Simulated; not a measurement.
# What NaNF6 (built on the sites of a database entry of NaSbF6) distorts into, part 2 of 3

Wanted: the energy along a soft mode of NaNF6 (built on the sites of a database entry of NaSbF6) and the structure at the end.

DFT PBEsol, scalar-relativistic, plane waves, PAW.

So far, highest frequency on the path or at a solved wavevector (cm⁻¹): step 2 (phonons on a q mesh) 784. Also lowest frequency on the path (cm⁻¹): step 2 -69.9.

The structure was built from a prototype and need not be the compound's stable phase.

### Step 6. Relaxing from the distorted cell

Starting from the lowest point found, all atoms and the cell are let go, so that strain and other modes of the same symmetry can join in.

input.yaml reads:

```yaml
crystal:
  lattice:
    - [0.0, 3.8883187031, 3.8883187031]
    - [3.8883187031, 0.0, 3.8883187031]
    - [3.8883187031, 3.8883187031, 0.0]
  atoms:
    - { symbol: Na, position: [0.5, 0.5, 0.5] }
    - { symbol: "N", position: [0.0, 0.0, 0.0] }
    - { symbol: F, position: [0.7601290886, 0.1998630047, 0.1998630047] }
    - { symbol: F, position: [0.1998630047, 0.840144902, 0.1998630047] }
    - { symbol: F, position: [0.2398709114, 0.8001369953, 0.8001369953] }
    - { symbol: F, position: [0.8001369953, 0.159855098, 0.8001369953] }
    - { symbol: F, position: [0.159855098, 0.2398709114, 0.8001369953] }
    - { symbol: F, position: [0.840144902, 0.7601290886, 0.1998630047] }
kpoints:
  mp_grid: { grid: [6, 6, 6] }
hamiltonian:
  xc: pbesol
scf:
  occupations: { method: fixed }
output:
  forces: true
  stress: true
  eigenvalues: true
relax:
  adjacent_minimum: "off"
  f_tol: 0.002
  max_steps: 120
  cell: { stress_tol: 0.03 }
```

Launch:

```console
> dft run input.yaml --threads 8 --pin off --max-ram 14336MiB --backend cpu --events-out ev --progress --plain --runs-dir out
```

Numbers of over 12 decimals in the logs are rounded to 6 here.

Log:

```text
[...]
Crystal: 8 atoms, lattice volume = 117.575 Å³
Basis set: ecut = 420 eV, 2277 PW (Γ), exchange–correlation on 80×80×80 points (8 copies of the dense FFT grid, shifted against one another)
Bands: 36, of which v1, the nominal top of the filled ones, is band 28 counted from 1 (27 counted from 0)
Symmetry: 6 space group operations
[...]
k-points: 40 of 216
[...]
SCF iter   1: F=—  HF=-6645.630513 eV  |F-HF|=—  |Δ(HF+E_count)|=         —  Δρ=8.98e-3  dr2=3.76e-2  ethr=1.77e-3  ⟨swp⟩=4.0  Hψ=5264  notcnv=0  defer=161
[...]
SCF iter   7: F=-6645.620687 eV  HF=-6645.620687 eV  |F-HF|=4.51e-8  |Δ(HF+E_count)|=   1.01e-6  Δρ=6.78e-6  dr2=4.95e-8  ethr=1.79e-10  ⟨swp⟩=8.2  Hψ=7461  notcnv=0
SCF 1 converged in 7 iterations: F = -6645.620687 eV  dr2 = 4.95e-8
[...]
relax step   1: F+E_penalty+E_count = -6645.62068685 eV  Δ(F+E_penalty+E_count) = +0.000e0 eV  max|allowed force component| = 3.375e-1 eV/Å  Δτ_max = 0.0000 Å  P = -1.577 GPa  Ω = 117.575 Å³  (7 SCF iters, dr2 threshold 1.00e-7 eV, accepted)
Crystal: 8 atoms, lattice volume = 116.404 Å³
Basis set: ecut = 420 eV, 2241 PW (Γ), exchange–correlation on 80×80×80 points (8 copies of the dense FFT grid, shifted against one another)
[...]
iter 1 solved again at ethr=3.18e-5 eV; its pass at ethr=3.10e-3 eV (dr2=1.78e-2 eV) is discarded
[...]
SCF iter   6: F=-6645.652311 eV  HF=-6645.652311 eV  |F-HF|=3.68e-8  |Δ(HF+E_count)|=   2.75e-7  Δρ=1.25e-5  dr2=3.03e-7  ethr=1.43e-9  ⟨swp⟩=9.9  Hψ=6325  notcnv=0
SCF 2 converged in 6 iterations: F = -6645.652311 eV  dr2 = 3.03e-7
relax step   2: F+E_penalty+E_count = -6645.65231117 eV  Δ(F+E_penalty+E_count) = -3.162e-2 eV  max|allowed force component| = 1.894e-1 eV/Å  Δτ_max = 0.0270 Å  P = -0.837 GPa  Ω = 116.404 Å³  energy of the carried Pulay correction = +5.774e-3 eV  (6 SCF iters, dr2 threshold 8.00e-7 eV, accepted)
Crystal: 8 atoms, lattice volume = 113.577 Å³
Basis set: ecut = 420 eV, 2229 PW (Γ), exchange–correlation on 80×80×80 points (8 copies of the dense FFT grid, shifted against one another)
[...]
SCF iter   7: F=-6645.712912 eV  HF=-6645.712912 eV  |F-HF|=9.40e-8  |Δ(HF+E_count)|=   6.04e-7  Δρ=9.54e-6  dr2=2.24e-7  ethr=1.43e-9  ⟨swp⟩=8.8  Hψ=6699  notcnv=0
SCF 3 converged in 7 iterations: F = -6645.712912 eV  dr2 = 2.24e-7
relax step   3: F+E_penalty+E_count = -6645.71291250 eV  Δ(F+E_penalty+E_count) = -6.060e-2 eV  max|allowed force component| = 9.853e-2 eV/Å  Δτ_max = 0.0932 Å  P = +0.226 GPa  Ω = 113.577 Å³  energy of the carried Pulay correction = +1.995e-2 eV  (7 SCF iters, dr2 threshold 8.00e-7 eV, accepted)
[... from here on, the SCF cycles and remarks between the steps are left out ...]
relax step   4: F+E_penalty+E_count = -6645.82702922 eV  Δ(F+E_penalty+E_count) = -1.141e-1 eV  max|allowed force component| = 1.862e-1 eV/Å  Δτ_max = 0.1982 Å  P = -0.742 GPa  Ω = 109.175 Å³  energy of the carried Pulay correction = +4.273e-2 eV  (7 SCF iters, dr2 threshold 6.07e-7 eV, accepted)
relax step   5: F+E_penalty+E_count = -6645.83818881 eV  Δ(F+E_penalty+E_count) = -1.116e-2 eV  max|allowed force component| = 1.776e-1 eV/Å  Δτ_max = 0.0154 Å  P = -0.682 GPa  Ω = 108.609 Å³  energy of the carried Pulay correction = +4.572e-2 eV  (6 SCF iters, dr2 threshold 8.00e-7 eV, accepted)
relax step   6: F+E_penalty+E_count = -6645.93765739 eV  Δ(F+E_penalty+E_count) = -9.947e-2 eV  max|allowed force component| = 2.793e-1 eV/Å  Δτ_max = 0.1944 Å  P = -1.241 GPa  Ω = 102.400 Å³  energy of the carried Pulay correction = +7.957e-2 eV  (7 SCF iters, dr2 threshold 8.00e-7 eV, accepted)
relax step   7: F+E_penalty+E_count = -6645.98266727 eV  Δ(F+E_penalty+E_count) = -4.501e-2 eV  max|allowed force component| = 7.042e-2 eV/Å  Δτ_max = 0.0873 Å  P = -0.371 GPa  Ω = 100.601 Å³  energy of the carried Pulay correction = +8.974e-2 eV  (7 SCF iters, dr2 threshold 8.00e-7 eV, accepted)
relax step   8: F+E_penalty+E_count = -6646.00343085 eV  Δ(F+E_penalty+E_count) = -2.076e-2 eV  max|allowed force component| = 9.872e-3 eV/Å  Δτ_max = 0.0859 Å  P = +0.027 GPa  Ω = 98.592 Å³  energy of the carried Pulay correction = +1.013e-1 eV  (7 SCF iters, dr2 threshold 6.21e-7 eV, accepted)
relax step   9: F+E_penalty+E_count = -6646.00532848 eV  Δ(F+E_penalty+E_count) = -1.898e-3 eV  max|allowed force component| = 6.073e-3 eV/Å  Δτ_max = 0.0101 Å  P = -0.022 GPa  Ω = 98.488 Å³  energy of the carried Pulay correction = +1.019e-1 eV  (6 SCF iters, dr2 threshold 1.74e-7 eV, accepted)
relax step  10: F+E_penalty+E_count = -6646.00871908 eV  Δ(F+E_penalty+E_count) = -3.391e-3 eV  max|allowed force component| = 2.126e-3 eV/Å  Δτ_max = 0.0152 Å  P = -0.047 GPa  Ω = 98.056 Å³  energy of the carried Pulay correction = +1.044e-1 eV  (7 SCF iters, dr2 threshold 3.65e-8 eV, accepted)
relax step  11: F+E_penalty+E_count = -6646.01084259 eV  Δ(F+E_penalty+E_count) = -2.124e-3 eV  max|allowed force component| = 3.092e-3 eV/Å  Δτ_max = 0.0062 Å  P = -0.004 GPa  Ω = 97.706 Å³  energy of the carried Pulay correction = +1.065e-1 eV  (7 SCF iters, dr2 threshold 9.69e-9 eV, accepted)
relax step  12: F+E_penalty+E_count = -6646.01090577 eV  Δ(F+E_penalty+E_count) = -6.318e-5 eV  max|allowed force component| = 5.185e-4 eV/Å  Δτ_max = 0.0008 Å  P = -0.001 GPa  Ω = 97.696 Å³  energy of the carried Pulay correction = +1.065e-1 eV  (6 SCF iters, dr2 threshold 5.98e-10 eV, accepted)
relax step  13: F+E_penalty+E_count = -6645.97399378 eV  Δ(F+E_penalty+E_count) = +3.691e-2 eV  max|allowed force component| = 1.943e-3 eV/Å  Δτ_max = 0.0000 Å  P = -0.836 GPa  Ω = 97.696 Å³  stress off target by 8.90e-1 GPa  SCF on the basis re-selected at this cell (its energy is not comparable with the rows above)  (7 SCF iters)
relax step  14: F+E_penalty+E_count = -6646.00066442 eV  Δ(F+E_penalty+E_count) = -2.667e-2 eV  max|allowed force component| = 3.202e-3 eV/Å  Δτ_max = 0.0270 Å  P = -0.151 GPa  Ω = 94.682 Å³  energy of the carried Pulay correction = +1.701e-2 eV  (7 SCF iters, dr2 threshold 8.00e-7 eV, accepted)
relax step  15: F+E_penalty+E_count = -6646.00322103 eV  Δ(F+E_penalty+E_count) = -2.557e-3 eV  max|allowed force component| = 5.652e-4 eV/Å  Δτ_max = 0.0067 Å  P = -0.041 GPa  Ω = 94.267 Å³  energy of the carried Pulay correction = +1.927e-2 eV  (6 SCF iters, dr2 threshold 7.09e-8 eV, accepted)
relax step  16: F+E_penalty+E_count = -6646.00437525 eV  Δ(F+E_penalty+E_count) = -1.154e-3 eV  max|allowed force component| = 4.867e-4 eV/Å  Δτ_max = 0.0030 Å  P = -0.005 GPa  Ω = 94.059 Å³  energy of the carried Pulay correction = +2.039e-2 eV  (7 SCF iters, dr2 threshold 6.81e-9 eV, accepted)
relax step  17: F+E_penalty+E_count = -6645.98746562 eV  Δ(F+E_penalty+E_count) = +1.691e-2 eV  max|allowed force component| = 1.301e-3 eV/Å  Δτ_max = 0.0000 Å  P = -0.272 GPa  Ω = 94.059 Å³  stress off target by 3.02e-1 GPa  SCF on the basis re-selected at this cell (its energy is not comparable with the rows above)  (7 SCF iters)
relax step  18: F+E_penalty+E_count = -6645.99486008 eV  Δ(F+E_penalty+E_count) = -7.394e-3 eV  max|allowed force component| = 6.375e-3 eV/Å  Δτ_max = 0.0095 Å  P = +0.044 GPa  Ω = 92.956 Å³  energy of the carried Pulay correction = +6.427e-3 eV  (7 SCF iters, dr2 threshold 2.28e-7 eV, accepted)
relax step  19: F+E_penalty+E_count = -6645.99479190 eV  Δ(F+E_penalty+E_count) = +6.819e-5 eV  max|allowed force component| = 2.349e-3 eV/Å  Δτ_max = 0.0009 Å  P = -0.012 GPa  Ω = 92.970 Å³  energy of the carried Pulay correction = +6.350e-3 eV  (5 SCF iters, dr2 threshold 5.44e-9 eV, accepted)
relax step  20: F+E_penalty+E_count = -6645.99476230 eV  Δ(F+E_penalty+E_count) = +2.960e-5 eV  max|allowed force component| = 4.894e-5 eV/Å  Δτ_max = 0.0002 Å  P = +0.000 GPa  Ω = 92.975 Å³  energy of the carried Pulay correction = +6.319e-3 eV  (6 SCF iters, dr2 threshold 3.45e-10 eV, accepted)
relax step  21: F+E_penalty+E_count = -6645.98900216 eV  Δ(F+E_penalty+E_count) = +5.760e-3 eV  max|allowed force component| = 3.365e-4 eV/Å  Δτ_max = 0.0000 Å  P = -0.058 GPa  Ω = 92.975 Å³  stress off target by 7.33e-2 GPa  SCF on the basis re-selected at this cell (its energy is not comparable with the rows above)  (6 SCF iters)
relax step  22: F+E_penalty+E_count = -6645.99031769 eV  Δ(F+E_penalty+E_count) = -1.316e-3 eV  max|allowed force component| = 2.207e-4 eV/Å  Δτ_max = 0.0018 Å  P = -0.006 GPa  Ω = 92.764 Å³  energy of the carried Pulay correction = +1.260e-3 eV  (6 SCF iters, dr2 threshold 1.34e-8 eV, accepted)
[...]
SCF iter   6: F=-6645.989068 eV  HF=-6645.989068 eV  |F-HF|=1.82e-12  |Δ(HF+E_count)|=  1.26e-10  Δρ=5.39e-8  dr2=2.98e-12  ethr=1.00e-12  ⟨swp⟩=9.9  Hψ=8026  notcnv=0
SCF 23 converged in 6 iterations: F = -6645.989068 eV  dr2 = 2.98e-12
relax step  23: F+E_penalty+E_count = -6645.98906794 eV  Δ(F+E_penalty+E_count) = +1.250e-3 eV  max|allowed force component| = 1.854e-4 eV/Å  Δτ_max = 0.0000 Å  P = -0.013 GPa  Ω = 92.764 Å³  stress off target by 2.03e-2 GPa  SCF on the basis re-selected at this cell (its energy is not comparable with the rows above)  (6 SCF iters)
[...]
SCF converged after 6 iterations
Free energy (F): -6645.989068 eV
[...]
Internal energy: -6645.989068 eV  (E = F + TS)
E sigma→0 (E₀):  -6645.989068 eV
Fermi energy:    -0.078742 eV
[...]
--- Forces (eV/Å), atoms counted from 1 ---
  atom   1  Na     0.00000000     0.00000000     0.00000000
  atom   2  N      0.00000000     0.00000000     0.00000000
  atom   3  F     -0.00004778    -0.00018543    -0.00014061
  atom   4  F      0.00014061    -0.00004778     0.00018543
  atom   5  F      0.00004778     0.00018543     0.00014061
  atom   6  F     -0.00014061     0.00004778    -0.00018543
  atom   7  F      0.00018543    -0.00014061    -0.00004778
  atom   8  F     -0.00018543     0.00014061     0.00004778
  max |Σ_I F_I| component: 1.17e-18 eV/Å
--- Stress (GPa, compression-positive) ---
       -0.012862       0.007444      -0.007444
        0.007444      -0.012862      -0.007444
       -0.007444      -0.007444      -0.012862
  P = ⅓ Tr σ = -0.0129 GPa (-0.129 kbar)
--- Band table (eV; the first three rows and the last of 40) ---
  k-point 0: bands = [... 24 lower, -0.8585, -0.3955, -0.2480, -0.2480, 2.0209, 5.5534, 5.7925, 5.7925, ... 4 higher]
  k-point 1: bands = [... 24 lower, -0.9206, -0.3728, -0.1963, -0.1963, 2.1304, 5.5409, 5.7763, 5.7763, ... 4 higher]
  k-point 2: bands = [... 24 lower, -0.9776, -0.3462, -0.1122, -0.1122, 2.2949, 5.5376, 5.7469, 5.7469, ... 4 higher]
  k-point 39: bands = [... 24 lower, -1.1420, -0.3193, -0.2665, -0.1519, 2.5203, 5.7159, 5.7322, 5.8385, ... 4 higher]
--- Relaxed structure (19 steps of the walk, 19 accepted, 4 SCFs on fresh bases) ---
  F+E_penalty+E_count = -6645.98906794 eV   max|allowed force component| = 1.854e-4 eV/Å   (the final SCF, on the basis selected at the relaxed cell)
  cell:  # Å, volume = 92.7641 Å³
    - [5.551115123125783e-17, 3.481118, 3.481118]
    - [3.481118, 1.3877787807814457e-17, 3.481118]
    - [3.712022, 3.712022, -0.230904]
  atoms:
    - { symbol: Na, position: [0.500000, 0.500000, 0.500000] }
    - { symbol: N, position: [9.293071964769738e-19, -1.5841354741632807e-18, 1.757972122730704e-18] }
    - { symbol: F, position: [0.647524, 0.154209, 0.203511] }
    - { symbol: F, position: [0.154209, 0.994756, 0.203511] }
    - { symbol: F, position: [0.352476, 0.845791, 0.796489] }
    - { symbol: F, position: [0.845791, 0.00524429, 0.796489] }
    - { symbol: F, position: [0.00524429, 0.352476, 0.796489] }
    - { symbol: F, position: [0.994756, 0.647524, 0.203511] }
```

Run time: 29 s. Hardware: 8 threads of Arm Neoverse V2, shared host; peak memory 0.59 GiB; 3.4 min of CPU time.

Step by step (22 of 23):

```tsv
step	energy less that of the first step (eV)	largest force component (eV/Å)	pressure (GPa)	volume (Å³)
1	0.0000	0.3375	-1.58	117.58
2	-0.0316	0.1894	-0.84	116.40
3	-0.0922	0.0985	0.23	113.58
4	-0.2063	0.1862	-0.74	109.18
5	-0.2175	0.1776	-0.68	108.61
6	-0.3170	0.2793	-1.24	102.40
7	-0.3620	0.0704	-0.37	100.60
8	-0.3827	0.0099	0.03	98.59
9	-0.3846	0.0061	-0.02	98.49
10	-0.3880	0.0021	-0.05	98.06
11	-0.3902	0.0031	0.00	97.71
13*	-0.3533	0.0019	-0.84	97.70
14	-0.3800	0.0032	-0.15	94.68
15	-0.3825	0.0006	-0.04	94.27
16	-0.3837	0.0005	0.00	94.06
17*	-0.3668	0.0013	-0.27	94.06
18	-0.3742	0.0064	0.04	92.96
19	-0.3741	0.0023	-0.01	92.97
20	-0.3741	0.0000	0.00	92.97
21*	-0.3683	0.0003	-0.06	92.97
22	-0.3696	0.0002	-0.01	92.76
23*	-0.3684	0.0002	-0.01	92.76
```

Relaxation steps marked * repeat the geometry before them on a plane-wave basis chosen anew for their cell, so energy and pressure can jump there. Other such steps can lie between the rows shown.

The run keeps the 6 symmetry operations that it works with, so distortions that break them were not tested.

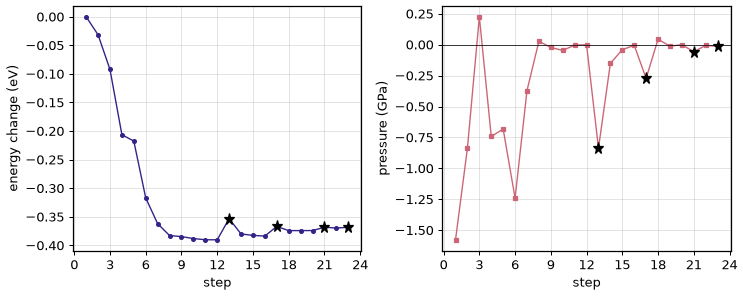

Energy and pressure along the relaxation. Stars mark steps on a basis chosen anew.

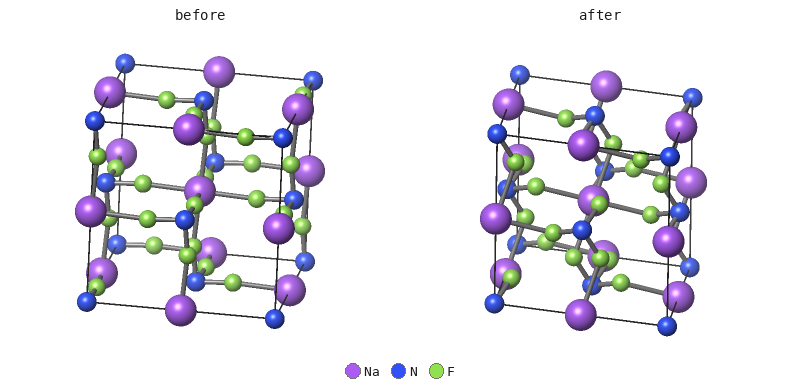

The structure before and after the relaxation, drawn at the same scale. Bonds to atoms that aren't drawn are left out.

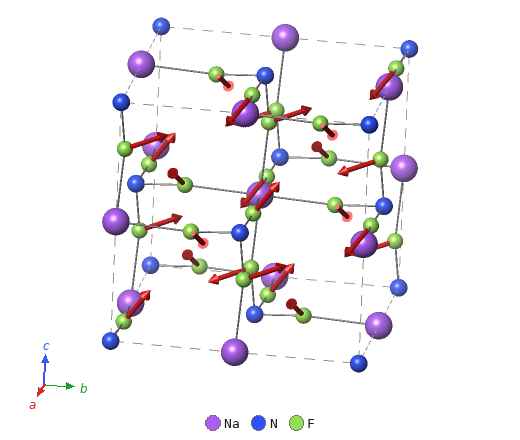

Displacements in the relaxation, exaggerated, measured against the changing cell; the longest in the cell stands for 0.68 Å. Bonds to atoms that aren't drawn are left out. Some periodic images of atoms are drawn too.

```tsv
conventional cell, symmetrised	before	after	change
a (Å)	5.499	4.923	-10.5 %
b (Å)	5.499	4.923	-10.5 %
c (Å)	13.470	13.259	-1.6 %
volume (Å³/atom)	14.70	11.60	-21.1 %
```

The atoms that moved most (Å, as changes of fractional coordinates times the final cell):

```tsv
atom	dx	dy	dz	length
F4	0.552	-0.145	0.378	0.685
F7	0.378	-0.552	-0.145	0.685
F3	-0.145	-0.378	-0.552	0.685
F5	0.145	0.378	0.552	0.685
F8	-0.378	0.552	0.145	0.685
F6	-0.552	0.145	-0.378	0.685
```

Final coordinates:

```
Na N F
1.0
     0.00000    3.48112    3.48112
     3.48112    0.00000    3.48112
     3.71202    3.71202   -0.23090
Na N F
1 1 6
Direct
  0.50000 0.50000 0.50000
  0.00000 0.00000 0.00000
  0.64752 0.15421 0.20351
  0.15421 0.99476 0.20351
  0.35248 0.84579 0.79649
  0.84579 0.00524 0.79649
  0.00524 0.35248 0.79649
  0.99476 0.64752 0.20351
```

This step gave:

```
pressure          : -0.01286 GPa
gap on the k-mesh : 2.100 eV
volume per atom   : 11.60 Å³
```

The distorted start has space group R-3; the relaxation ends in R-3.

### Step 7. The new phase in its own primitive cell

The relaxed structure is symmetrised, reduced to its primitive cell and relaxed tightly, as its phonons need.

input.yaml reads:

```yaml
crystal:
  lattice:
    - [2.4615223366, 1.4211605836, 4.4195864975]
    - [-2.4615223366, 1.4211605836, 4.4195864975]
    - [0.0, -2.8423211673, 4.4195864975]
  atoms:
    - { symbol: Na, position: [0.5, 0.5, 0.5] }
    - { symbol: "N", position: [0.0, 0.0, 0.0] }
    - { symbol: F, position: [0.3524763494, 0.8457908373, 0.005244286] }
    - { symbol: F, position: [0.8457908373, 0.005244286, 0.3524763494] }
    - { symbol: F, position: [0.6475236506, 0.1542091627, 0.994755714] }
    - { symbol: F, position: [0.1542091627, 0.994755714, 0.6475236506] }
    - { symbol: F, position: [0.994755714, 0.6475236506, 0.1542091627] }
    - { symbol: F, position: [0.005244286, 0.3524763494, 0.8457908373] }
kpoints:
  mp_grid: { grid: [6, 6, 6] }
hamiltonian:
  xc: pbesol
scf:
  occupations: { method: fixed }
output:
  forces: true
  stress: true
  eigenvalues: true
relax:
  adjacent_minimum: "off"
  f_tol: 0.001
  max_steps: 60
  cell: { stress_tol: 0.01 }
```

Log:

```text
[...]
Crystal: 8 atoms, lattice volume = 92.764 Å³
Basis set: ecut = 420 eV, 1821 PW (Γ), exchange–correlation on 72×72×72 points (8 copies of the dense FFT grid, shifted against one another)
Bands: 36, of which v1, the nominal top of the filled ones, is band 28 counted from 1 (27 counted from 0)
Symmetry: 6 space group operations
[...]
k-points: 40 of 216
[...]
- [0, -2.840997, 4.420748]
  atoms:
    - { symbol: Na, position: [0.500000, 0.500000, 0.5] }
    - { symbol: N, position: [0, 0, 0] }
    - { symbol: F, position: [0.352622, 0.845750, 0.00508691] }
    - { symbol: F, position: [0.845750, 0.00508691, 0.352622] }
    - { symbol: F, position: [0.647378, 0.154250, 0.994913] }
    - { symbol: F, position: [0.154250, 0.994913, 0.647378] }
    - { symbol: F, position: [0.994913, 0.647378, 0.154250] }
    - { symbol: F, position: [0.00508691, 0.352622, 0.845750] }
[key lines of the parts left out:]
SCF converged after 5 iterations
Free energy (F): -6645.989179 eV
Fermi energy:    -0.072917 eV
P = ⅓ Tr σ = -0.0025 GPa (-0.025 kbar)
```

Run time: 5.4 s. Hardware: 8 threads; peak memory 0.53 GiB.

Little changed from the start: no atom moved by 0.005 Å and no cell edge by 0.1 %.

This step gave:

```yaml
pressure: -0.002490 GPa
gap_on_the_k_mesh: 2.099 eV
volume_per_atom: 11.59 Å³
direct_gap_on_mesh: 2.268 eV
```

The largest force component left is 0.13 meV/Å and the pressure is -0.002 GPa, within the tolerances set. The cell now holds 11.59 Å³/atom.

(Part 2 of 3 ends here.)

[Logs are printed without paths, hosts, clocks, repeated set-up lines and the standing remarks that a program may print on its own settings, such as how far it seeks lower states.]

[Hosts, paths, dates, database ids (printed as entryN), source tags and the programs' standing remarks are cut or masked in the printed files.]
